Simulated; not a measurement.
# Molecular dynamics, with input and output: C3H10Si (part 3 of 3)

C3H10Si; RKS PBE/STO-3G. It belongs to a series of runs on one base structure; here: dynamics from the start.

Geometry of the input (Å):
```
Si 0.0083  -0.0512  -0.0152
H  0.0318  -0.2020  1.4356
C  1.7818  0.0455  -0.6420
H  2.3459  -0.8664  -0.3845
H  1.8162  0.1606  -1.7381
H  2.3151  0.9035  -0.1997
C  -0.9201  1.5303  -0.4445
H  -1.9571  1.4983  -0.0706
H  -0.4319  2.4128  0.0016
H  -0.9634  1.6885  -1.5350
C  -0.8654  -1.5422  -0.7642
H  -1.8978  -1.6307  -0.3862
H  -0.9176  -1.4682  -1.8634
H  -0.3379  -2.4789  -0.5172
```

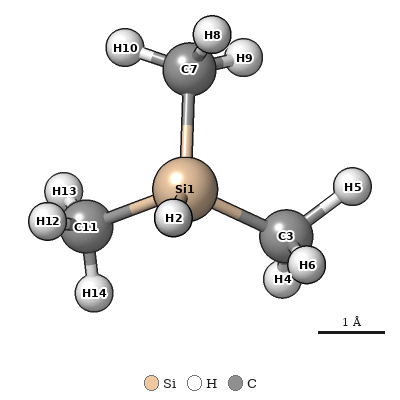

*The geometry at step 118 of the log (ball-and-stick view, seen at a tilt; atoms are numbered from 1 in the order of the input).*

Trajectory as extended XYZ, continued
```
14
Properties=species:S:1:pos:R:3:forces:R:3 step=70 time_fs=35.0 energy=-11011.41503 temperature=1270.4
Si    0.0210   -0.0250    0.2281    1.4620  -0.9175  -3.6337
H    -0.1040    0.0322    1.6038    0.1616  -0.2135   2.2116
C     1.7962    0.0382   -0.6869    0.6495  -1.8952  -1.9872
H     2.0530   -1.1036   -1.1995   -0.8322   3.9292   1.5059
H     1.6452    0.8284   -1.5359    0.0053  -1.8610   1.0042
H     2.7835    0.4155   -0.2544   -1.3140  -0.7495   0.5185
C    -0.7870    1.3971   -0.5952   -0.7728   3.2627   1.4983
H    -1.3999    2.0107    0.1672    0.0447  -1.3172  -1.1979
H     0.0076    2.2525   -0.8299   -1.9110  -2.2967  -1.0529
H    -1.4717    0.8218   -1.3354    1.2674   2.6138   0.3050
C    -0.8989   -1.4614   -0.7251   -0.5048   3.9382  -0.7369
H    -1.9606   -1.6688   -0.4224    1.3263  -0.9194   0.3760
H    -1.0163   -1.0096   -1.7759    0.3639  -0.7690   1.3151
H    -0.0667   -2.1160   -0.7792    0.0540  -2.8049  -0.1260
14
Properties=species:S:1:pos:R:3:forces:R:3 step=75 time_fs=37.5 energy=-11011.34453 temperature=1162.4
Si    0.0186   -0.0202    0.2212    2.0455  -1.0716  -5.2985
H    -0.0580    0.0455    1.5325   -0.1021  -0.0394   4.7229
C     1.8303    0.0302   -0.6858   -2.1120   3.0763  -1.1237
H     1.8634   -0.9778   -1.1037    0.7245  -0.3237  -0.7036
H     1.5137    0.8659   -1.5960    1.7026  -3.0453   2.7409
H     2.8592    0.3312   -0.2359   -2.0670  -0.4878  -0.3166
C    -0.7866    1.3958   -0.5810   -0.5563   0.7909  -2.8121
H    -1.2896    2.0593    0.0470   -2.3917   0.8982   2.1811
H    -0.0401    2.1996   -0.9115   -0.6800  -1.7143  -1.1800
H    -1.5687    0.9115   -1.3572    2.2884   2.2586   1.3566
C    -0.9027   -1.4559   -0.6895    3.6285   2.3620  -0.4933
H    -1.8851   -1.7284   -0.4231   -1.4145  -1.2704   1.1179
H    -0.9785   -1.0104   -1.6806   -0.3367   0.2182  -0.6098
H    -0.0816   -2.1556   -0.8507   -0.7292  -1.6516   0.4182
14
Properties=species:S:1:pos:R:3:forces:R:3 step=80 time_fs=40.0 energy=-11012.21745 temperature=1589.8
Si    0.0193   -0.0203    0.2018    2.0001  -0.4891   1.2112
H    -0.0372    0.0478    1.6916    0.0320  -0.1664  -0.7070
C     1.8530    0.0414   -0.6805   -4.3273   2.9024   1.6848
H     1.7201   -0.8829   -1.0679    0.8975  -4.3267  -2.0576
H     1.4466    0.7109   -1.4759    1.8125   0.1921   0.1835
H     2.8333    0.2138   -0.2297   -0.1667   0.4055   0.1841
C    -0.7954    1.4042   -0.5870   -1.4367   1.4286  -0.3874
H    -1.2857    2.1264    0.0409   -0.9429   0.1775   1.3448
H    -0.1094    2.0822   -1.0526    1.1986   0.2844  -1.1623
H    -1.5559    1.1180   -1.3335    0.2445  -0.0776  -0.0346
C    -0.8948   -1.4453   -0.6563    2.2097  -2.0694   0.4869
H    -1.9003   -1.8522   -0.3564    1.0118   0.4719   0.0840
H    -0.9484   -0.9951   -1.6167   -0.9866   0.5375  -1.8323
H    -0.1300   -2.2838   -0.8944   -1.5463   0.7294   1.0021
14
Properties=species:S:1:pos:R:3:forces:R:3 step=86 time_fs=43.0 energy=-11010.98741 temperature=853.6
Si    0.0262   -0.0227    0.1793    1.5028   0.2298   4.5001
H    -0.0418    0.0694    1.8350    0.1317  -0.2575  -3.2123
C     1.8460    0.0700   -0.6545   -4.3188  -8.2283   3.0479
H     1.6244   -1.0092   -1.1236    1.9251   2.0333   0.8946
H     1.4701    0.6035   -1.3861   -0.2728   4.7018  -5.0358
H     2.8078    0.1149   -0.2132    1.2105   0.7041   0.6556
C    -0.8156    1.4147   -0.5942    0.2364   4.4950   0.9750
H    -1.3437    2.1866    0.1245    1.7516  -1.3604  -1.1934
H    -0.1063    1.9538   -1.2984   -0.0241   0.1564   1.5307
H    -1.5650    1.3063   -1.3175   -2.3381  -1.7910  -1.3242
C    -0.8752   -1.4435   -0.6190   -0.6125  -2.4013  -1.6388
H    -1.8691   -1.9659   -0.3013    1.3988   2.0168  -0.1916
H    -0.9654   -0.9404   -1.6364   -0.7523  -1.2049   0.6833
H    -0.2616   -2.3690   -0.8268    0.1618   0.9061   0.3090
14
Properties=species:S:1:pos:R:3:forces:R:3 step=91 time_fs=45.5 energy=-11011.39808 temperature=1108.3
Si    0.0370   -0.0238    0.1647    0.5138   0.4774   4.0812
H    -0.0233    0.0683    1.7893    0.1246  -0.2422  -2.8658
C     1.8133    0.0710   -0.6200   -2.7806  -2.9451  -3.6041
H     1.6506   -1.0073   -1.1653    1.4854   2.4389   1.1641
H     1.5044    0.7663   -1.5541    2.2149  -1.0275   2.3773
H     2.8608    0.0638   -0.1553   -1.6670   0.6936  -0.5303
C    -0.8349    1.4388   -0.5927   -0.7605   1.8540  -2.8545
H    -1.3031    2.1621    0.1290    1.3002   0.1325  -0.4895
H    -0.1066    1.8518   -1.4087   -0.6551   0.5272   2.3898
H    -1.6746    1.3419   -1.3473    0.0905  -1.4250   1.1522
C    -0.8651   -1.4603   -0.6048    0.5354   1.4713  -2.2534
H    -1.7550   -1.9330   -0.2752   -2.3570   0.8376   1.1740
H    -1.0226   -0.9346   -1.6135   -0.3583  -1.6660   0.9447
H    -0.3618   -2.3786   -0.7640    2.3136  -1.1267  -0.6858
14
Properties=species:S:1:pos:R:3:forces:R:3 step=96 time_fs=48.0 energy=-11012.11720 temperature=1580.6
Si    0.0551   -0.0212    0.1551   -0.7692   0.6459   0.5305
H     0.0129    0.0373    1.6044    0.0731  -0.0653   0.2169
C     1.7695    0.0584   -0.6070    1.3135   1.7387  -3.6786
H     1.7841   -0.8710   -1.1781    0.1419  -0.7756  -0.5547
H     1.6562    0.9015   -1.6044    1.0540  -2.5837   3.8911
H     2.8378    0.0191   -0.1314   -2.2997   1.0036  -0.2729
C    -0.8572    1.4695   -0.6064   -0.3359  -2.4675  -4.1552
H    -1.2022    2.1509    0.1004   -0.1401   2.4960   1.6567
H    -0.1195    1.7988   -1.3944   -0.5014   1.0124   1.2364
H    -1.7831    1.2973   -1.3012    1.4378  -0.6093   1.6741
C    -0.8528   -1.4634   -0.6039   -0.4893  -0.2588   0.4950
H    -1.7707   -1.8621   -0.1770   -0.8525   0.9342   0.8908
H    -1.1309   -1.0096   -1.5419   -0.2790  -0.4263  -1.2614
H    -0.3697   -2.4099   -0.7439    1.6467  -0.6443  -0.6686
14
Properties=species:S:1:pos:R:3:forces:R:3 step=102 time_fs=51.0 energy=-11012.66561 temperature=1659.5
Si    0.0737   -0.0164    0.1518   -1.7176   0.7969  -5.0443
H     0.0663   -0.0280    1.4668    0.0966  -0.0134   4.6622
C     1.7234    0.0647   -0.6208    1.5244   1.6338  -2.5047
H     1.9722   -0.7717   -1.2259   -0.8386  -1.9161  -1.4748
H     1.8836    0.9111   -1.3784   -0.6251  -0.7340   1.3186
H     2.6412    0.0167   -0.0986    1.2699   0.8614   2.3615
C    -0.8759    1.4781   -0.6384    0.2506  -0.3094   3.2416
H    -1.0500    2.2790    0.1560   -0.0567  -0.8102  -1.2507
H    -0.1463    1.8212   -1.3334    0.5315   1.0474  -1.3400
H    -1.8043    1.1820   -1.1375   -0.1825   0.0857  -0.0010
C    -0.8350   -1.4644   -0.5896   -3.8648  -1.6500   0.7686
H    -1.8655   -1.7299    0.0267    3.1360   0.5701  -1.3004
H    -1.2924   -1.1374   -1.5631    0.7673  -0.2917   0.3125
H    -0.2832   -2.4289   -0.7626   -0.2910   0.7294   0.2509
14
Properties=species:S:1:pos:R:3:forces:R:3 step=107 time_fs=53.5 energy=-11012.43992 temperature=1478.3
Si    0.0804   -0.0166    0.1465   -1.9216   1.0518  -1.7732
H     0.0971   -0.0647    1.5995    0.1409   0.0506   0.0698
C     1.7089    0.0776   -0.6473    2.8023  -5.9247   0.8033
H     2.0577   -0.8065   -1.3494   -1.4029   1.5868   1.4617
H     2.0398    0.8857   -1.1300    0.2246   4.8561  -3.2567
H     2.5215    0.0844    0.0756    0.3315  -0.7096   1.2404
C    -0.8804    1.4707   -0.6524    1.6690   1.0579   3.6271
H    -0.9274    2.3282    0.1376   -0.9199  -1.5895  -1.2602
H    -0.1344    1.9074   -1.3313   -0.7577  -0.3149  -1.1676
H    -1.8534    1.0972   -1.0192    0.2167   0.8456  -0.3546
C    -0.8453   -1.4734   -0.5661   -3.1850  -0.6642  -0.4718
H    -1.7732   -1.5946    0.1651    2.1919  -0.8188  -1.3419
H    -1.4185   -1.2593   -1.5703    1.6422  -0.0399   1.7030
H    -0.2093   -2.3950   -0.7537   -1.0320   0.6127   0.7206
14
Properties=species:S:1:pos:R:3:forces:R:3 step=112 time_fs=56.0 energy=-11012.05827 temperature=1180.6
Si    0.0818   -0.0089    0.1407   -1.6133   0.8024  -0.5458
H     0.1350   -0.1043    1.7061   -0.0178   0.2475  -2.1802
C     1.7133    0.0650   -0.6673    6.1119   0.7740   1.3196
H     2.0682   -0.7990   -1.3969   -0.8512   1.7941   1.8751
H     2.1747    1.0596   -1.0485   -1.9584  -1.2673  -0.4746
H     2.4302    0.1333    0.2978   -0.9849  -1.5456  -2.0890
C    -0.8770    1.4620   -0.6511    2.0038   1.1684   1.4217
H    -0.8631    2.3255    0.0633   -1.2465  -0.6307   0.1348
H    -0.1450    1.9555   -1.3920   -1.8214  -1.5410  -0.2286
H    -1.8975    1.0760   -0.9340    0.9189   1.2130  -0.3866
C    -0.8759   -1.4804   -0.5385    1.4387   0.5716  -1.9056
H    -1.5605   -1.5012    0.2530   -2.0212  -1.8469   1.6143
H    -1.4574   -1.3475   -1.4905    0.6652   0.4603   0.6998
H    -0.2090   -2.3484   -0.7057   -0.6238  -0.1998   0.7452
14
Properties=species:S:1:pos:R:3:forces:R:3 step=118 time_fs=59.0 energy=-11011.70465 temperature=900.8
Si    0.0770    0.0004    0.1266   -0.6020   0.2170  -1.1426
H     0.1815   -0.1164    1.7076   -0.2010   0.3742  -2.4665
C     1.7620    0.0525   -0.6820    2.0229   7.3579   5.4992
H     2.0569   -0.6962   -1.3288    1.2034  -2.3229  -1.7454
H     2.2039    1.2047   -0.9890   -2.0911  -3.8499   0.0430
H     2.2761    0.0933    0.3856    0.5111  -1.4037  -2.5250
C    -0.8694    1.4532   -0.6373    1.3251  -0.2152   0.7150
H    -0.8519    2.2651    0.0512   -0.6834   1.2924   1.2724
H    -0.2777    1.8802   -1.4682   -0.5992  -0.7134  -0.5055
H    -1.8890    1.1445   -0.8552   -0.4107   0.3079  -0.5505
C    -0.9067   -1.4809   -0.5174    2.6385   1.0406   4.7191
H    -1.4375   -1.5238    0.4349   -1.3719  -1.4601  -0.2569
H    -1.5011   -1.3956   -1.3376   -2.3962   0.8052  -3.0514
H    -0.2585   -2.3190   -0.6163    0.6546  -1.4298  -0.0050
14
Properties=species:S:1:pos:R:3:forces:R:3 step=123 time_fs=61.5 energy=-11012.85405 temperature=1593.8
Si    0.0722    0.0055    0.1110    0.2459  -0.0463  -2.6913
H     0.2368   -0.1077    1.5784   -0.2307   0.3300  -0.5341
C     1.8272    0.0827   -0.6643   -2.5293  -0.1179   0.6378
H     2.1010   -0.7323   -1.3369    0.1538   0.1443  -0.2191
H     2.0904    1.0907   -0.9413    0.1964   0.5424  -0.9600
H     2.2057   -0.0363    0.2983    2.9335  -0.7956   1.9397
C    -0.8575    1.4565   -0.6166    0.6174   0.7447   1.6815
H    -0.8568    2.2890    0.1069   -0.0721   0.3172  -0.3485
H    -0.4137    1.7753   -1.5529    0.4692   0.2669  -0.4402
H    -1.8734    1.2078   -0.8263   -1.4771  -0.3662  -0.1490
C    -0.9212   -1.4779   -0.4822   -0.3308  -0.6448   3.3990
H    -1.4437   -1.6157    0.5658   -0.1739  -0.4649  -2.6036
H    -1.6253   -1.3890   -1.3469    0.4639   0.0718   0.7431
H    -0.2647   -2.3665   -0.5517   -0.2661   0.0184  -0.4553
14
Properties=species:S:1:pos:R:3:forces:R:3 step=129 time_fs=64.5 energy=-11012.59179 temperature=1258.7
Si    0.0622    0.0077    0.0845    1.0181  -0.0121  -5.1415
H     0.3065   -0.0747    1.4005    0.1194   0.1299   3.6496
C     1.8846    0.1160   -0.6337   -2.9132  -5.9139   1.5529
H     2.1697   -0.7276   -1.3261   -0.6163   1.3356  -0.2109
H     2.0457    1.0749   -0.9519    1.4533   3.1932  -0.9829
H     2.3184   -0.2571    0.2879    1.6222   1.1010   0.5269
C    -0.8408    1.4762   -0.5902   -3.0248   0.6377  -0.6620
H    -0.8620    2.3399    0.1405    0.4423  -0.2671  -1.3326
H    -0.5236    1.6738   -1.6603    0.4632   0.6190   1.4054
H    -1.9597    1.2464   -0.7983    1.5858   0.0538   0.8951
C    -0.9314   -1.4863   -0.4183   -1.1571  -1.6631   0.0590
H    -1.4890   -1.7742    0.5247   -0.3580   0.4505  -1.0780
H    -1.6723   -1.3549   -1.3327    1.7726  -0.4181   2.0961
H    -0.2784   -2.4017   -0.5118   -0.4076   0.7537  -0.7773
14
Properties=species:S:1:pos:R:3:forces:R:3 step=134 time_fs=67.0 energy=-11012.76386 temperature=1212.6
Si    0.0590    0.0055    0.0498    1.9832   0.1305  -0.6468
H     0.3615   -0.0248    1.4415   -0.4823   0.2545   1.0370
C     1.9088    0.1186   -0.6056   -0.5667   0.5651   2.3771
H     2.1522   -0.6503   -1.3067   -0.0906  -0.3807  -2.1649
H     2.1122    1.2501   -0.9977    0.2470  -3.3093   1.4377
H     2.5036   -0.3913    0.2946   -0.6418   2.6783  -1.5018
C    -0.8452    1.4980   -0.5814   -3.1279   0.3655  -0.3774
H    -0.8296    2.4005    0.1091    0.5706  -0.6396  -1.3107
H    -0.5589    1.6350   -1.6562    0.4598   0.8851   0.8700
H    -1.9787    1.2864   -0.7261    1.6742   0.0351   0.6968
C    -0.9369   -1.5067   -0.3630   -0.8574   0.0200  -0.0932
H    -1.5646   -1.8694    0.4484   -0.5815   0.5592   0.7737
H    -1.6184   -1.3305   -1.2138    0.3089  -0.2073  -0.1180
H    -0.3428   -2.3816   -0.5184    1.1044  -0.9564  -0.9796
14
Properties=species:S:1:pos:R:3:forces:R:3 step=139 time_fs=69.5 energy=-11012.95853 temperature=1388.9
Si    0.0641    0.0054    0.0154    2.5930   0.5104   3.7453
H     0.3867    0.0427    1.5557   -1.0264   0.1226  -1.9692
C     1.9316    0.1209   -0.5768    0.6568  -0.4206   0.4864
H     2.1172   -0.5721   -1.4083   -0.2057   0.1862  -0.8738
H     2.1969    1.2209   -0.9460   -0.2096  -2.5661   1.2943
H     2.6646   -0.3959    0.2182   -1.6553   2.2284  -1.3323
C    -0.8594    1.5233   -0.5812   -1.0769  -0.6324   0.6243
H    -0.7691    2.4463    0.0187    0.6279  -0.0808  -0.3647
H    -0.6088    1.6287   -1.6279    0.3781   0.8706  -0.7435
H    -1.9377    1.3081   -0.5832   -0.2421  -0.1584   0.0796
C    -0.9488   -1.5344   -0.3157   -1.0658  -0.6516   1.7564
H    -1.6934   -1.9488    0.4527    1.2840   1.2572  -0.3412
H    -1.5726   -1.3057   -1.1379   -1.1248   0.2444  -1.8592
H    -0.3838   -2.4040   -0.5811    1.0667  -0.9100  -0.5024
14
Properties=species:S:1:pos:R:3:forces:R:3 step=145 time_fs=72.5 energy=-11012.45883 temperature=1341.5
Si    0.0808    0.0115   -0.0152    2.5244   0.3682   5.0007
H     0.3576    0.1371    1.5681   -0.9286  -0.0972  -2.4796
C     1.9636    0.1104   -0.5501   -4.3309  -5.6396  -4.0086
H     2.0666   -0.4623   -1.5797    0.0017   0.9994   2.1388
H     2.3083    1.0142   -0.7634    1.0132   6.0090  -1.3868
H     2.7297   -0.2364    0.0543    1.4843  -1.9922   2.4490
C    -0.8758    1.5446   -0.5775    1.4487  -0.8596  -0.7952
H    -0.6556    2.4962   -0.1130    0.5627   0.4113   0.7434
H    -0.6978    1.6916   -1.6499   -0.3938  -0.0092  -0.3264
H    -1.8956    1.3245   -0.3857   -1.9052  -0.1101  -0.0791
C    -0.9720   -1.5865   -0.2553    0.3328  -0.1698  -2.7212
H    -1.7473   -1.9372    0.4699    0.9487   0.5109   0.2495
H    -1.5702   -1.2329   -1.1377   -0.0817  -0.6800   0.2440
H    -0.3882   -2.4876   -0.6729   -0.6763   1.2588   0.9715
14
Properties=species:S:1:pos:R:3:forces:R:3 step=150 time_fs=75.0 energy=-11012.19795 temperature=1525.8
Si    0.1002    0.0159   -0.0314    1.0905  -0.1818   3.4851
H     0.2696    0.2331    1.4302   -0.4048  -0.1492  -0.4298
C     1.9711    0.0740   -0.5455   -1.0820   1.9511  -3.9311
H     1.9733   -0.3608   -1.6137    0.9121   0.3484   1.6228
H     2.4463    1.1049   -0.6574   -2.2210   0.1951  -0.7532
H     2.8372   -0.1597    0.0132    0.7404  -3.0794   1.8381
C    -0.8836    1.5551   -0.5708   -0.8435  -0.2469  -1.4944
H    -0.5050    2.5433   -0.2105   -0.2389  -0.7674   0.6477
H    -0.8128    1.7087   -1.6981   -0.6548  -0.5469   1.0167
H    -1.9786    1.3523   -0.2455    1.6972   0.8390  -0.7244
C    -0.9990   -1.6333   -0.2195    2.0057   2.6567  -5.8226
H    -1.7476   -1.9048    0.4808   -0.7044  -0.4047   1.6786
H    -1.5715   -1.2087   -1.1561    0.3496  -1.3346   1.6262
H    -0.4195   -2.4942   -0.6933   -0.6463   0.7205   1.2403
14
Properties=species:S:1:pos:R:3:forces:R:3 step=155 time_fs=77.5 energy=-11011.40807 temperature=1159.3
Si    0.1229    0.0178   -0.0448   -0.7829  -1.1689  -0.1339
H     0.1671    0.3153    1.2691    0.1224   0.3667   3.5436
C     1.9707    0.0527   -0.5512    3.4297   4.5249   0.1632
H     1.9004   -0.2471   -1.6091    1.3919  -0.5109  -0.2022
H     2.4780    1.2526   -0.6078   -2.8593  -3.3722  -0.1809
H     2.9540   -0.2636    0.0556   -3.0695  -1.0628  -1.2538
C    -0.8993    1.5635   -0.5643   -0.3076   0.1758  -1.3830
H    -0.3592    2.5378   -0.3064   -0.9506  -1.2532   0.5846
H    -0.9919    1.6837   -1.6829   -0.3330  -0.4869   0.6914
H    -1.9703    1.4409   -0.1223    1.9855   0.7194  -0.6099
C    -1.0281   -1.6725   -0.2066    0.1694   4.9871  -1.5800
H    -1.7923   -1.9007    0.5685    0.8011   0.1114  -0.0847
H    -1.5341   -1.2433   -1.1119   -0.7269  -0.9162   0.4992
H    -0.4732   -2.4687   -0.6127    1.1297  -2.1142  -0.0537
14
Properties=species:S:1:pos:R:3:forces:R:3 step=161 time_fs=80.5 energy=-11012.41008 temperature=1712.6
Si    0.1449    0.0194   -0.0647   -2.3272  -1.1602   2.2244
H     0.0716    0.4307    1.3130    0.4860  -0.4906   0.8556
C     1.9858    0.0543   -0.5704    0.7587   3.3562   0.3726
H     1.9072   -0.1547   -1.6271    1.0245  -0.8614  -1.0738
H     2.3094    1.2175   -0.5884   -0.8539  -2.7658   0.3671
H     2.8394   -0.4835   -0.0163   -1.7671   0.2738  -0.8485
C    -0.9163    1.5593   -0.5623    1.8932  -0.7730  -2.1948
H    -0.2830    2.4370   -0.3631   -0.1512   0.2240   0.0719
H    -1.2283    1.6116   -1.6192    0.2684  -0.0161  -0.1933
H    -1.8296    1.6432   -0.0207   -1.0762  -0.1418   1.3199
C    -1.0681   -1.6920   -0.1888    3.4203   2.0025   1.9469
H    -1.7402   -1.8765    0.6916    0.6719   0.3586  -0.6784
H    -1.5628   -1.3453   -1.0285   -2.4729   0.2890  -2.4327
H    -0.4941   -2.5772   -0.4833    0.1256  -0.2954   0.2631
14
Properties=species:S:1:pos:R:3:forces:R:3 step=166 time_fs=83.0 energy=-11012.19300 temperature=1706.1
Si    0.1597    0.0192   -0.0770   -3.7142  -1.0761   3.7523
H     0.0469    0.4892    1.4233    0.8392  -1.2725  -1.7151
C     1.9990    0.0696   -0.5909   -3.8930  -4.0259  -2.9109
H     1.9651   -0.1315   -1.6929    0.5679  -0.1820   0.6181
H     2.0967    1.0683   -0.5231    2.1201   4.6157   0.9620
H     2.6230   -0.6510   -0.0932    0.8249   0.0283   0.7036
C    -0.9201    1.5605   -0.5668   -1.0304  -1.1351  -0.8454
H    -0.2485    2.3818   -0.3873    0.7163   1.2596  -0.7477
H    -1.4083    1.5545   -1.5893    1.0004   0.3254   0.7267
H    -1.7612    1.8088    0.1359    0.5286  -1.0498  -0.1206
C    -1.0871   -1.6979   -0.1664    2.9370   1.7272  -1.8477
H    -1.6266   -1.8151    0.7758   -0.4155   0.1906   0.2182
H    -1.7438   -1.4415   -1.0506    0.1343  -0.6546   1.0220
H    -0.5171   -2.6649   -0.3832   -0.6155   1.2494   0.1843
```

Key numbers

| quantity | value |
| --- | --- |
| outcome | finished |
| mean temperature over the second half | 1357 K |
| trajectory | 166 steps, 83 fs |
| ensemble | nvt_langevin |
| temperature in the input | 2000.0 K |
| time step | 0.5 fs |
| potential energy (last step) | −11012.1930 eV |
| mean-field energy (last step) | −11012.1930 eV |
| largest force (length of the vector) (last step) | 6.312 eV/Å |
| wall time | 3.1 min |
| peak memory | 0.11 GiB |

Notes

So short a trajectory is not equilibrated. The logged temperature at the start can lie below the typed one, since it is counted over all degrees of freedom. The mean temperature stays far from the 2000 K of the thermostat over the second half: the run isn't equilibrated.

Hardware used: one thread of Intel Xeon 6975P-C (Granite Rapids). The host was shared with other jobs. The program was a development build.
